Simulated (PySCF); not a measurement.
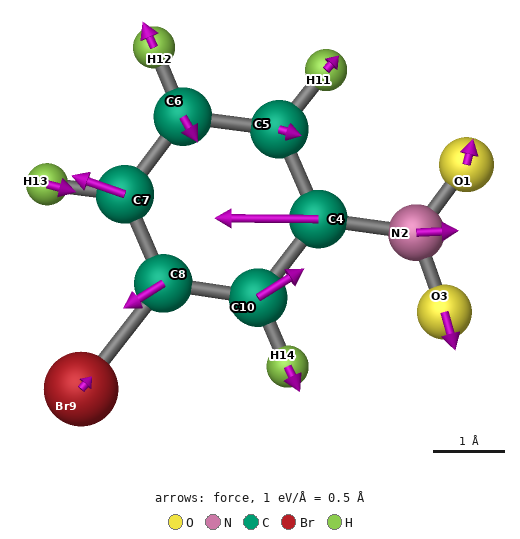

Starting geometry of C₆H₄BrNO₂ with the computed forces as purple arrows. Style: ball-and-stick. Shown face on.

The start comes from GFN2-xTB. Its atoms were then displaced at random by about 0.01 Å.

Level of theory: PBE0-D3(BJ)/def2-SVP geometry optimisation, gas phase in PySCF 2.14.0, density-fitted response routines. 

Question: What follows when this structure is relaxed?

Answer: It isn't relaxed: the largest force vector, on C4, is 2.97 eV/Å. The final displacements follow the starting forces only in part (cosine between the two patterns 0.72). Over 12 geometry steps the energy falls by 15.2 kJ/mol. C4 moves most after the best rigid fit: 0.045 Å. Largest moves by element: C 0.045 Å, H 0.037 Å, O 0.031 Å, N 0.019 Å, Br 0.014 Å. Some distances before and after: N2–C4 1.410 → 1.472 Å, C8–Br9 1.912 → 1.882 Å, C7–H13 1.118 → 1.091 Å, C8–C10 1.366 → 1.392 Å. Bond angles that change, for instance: C5–C4–C10 119.1° → 122.8°, C4–C5–C6 120.9° → 118.2°, N2–C4–C5 121.3° → 118.9°. Cost: 2.5 min on 1 thread of Intel(R) Xeon(R) 6975P-C, on a shared host.
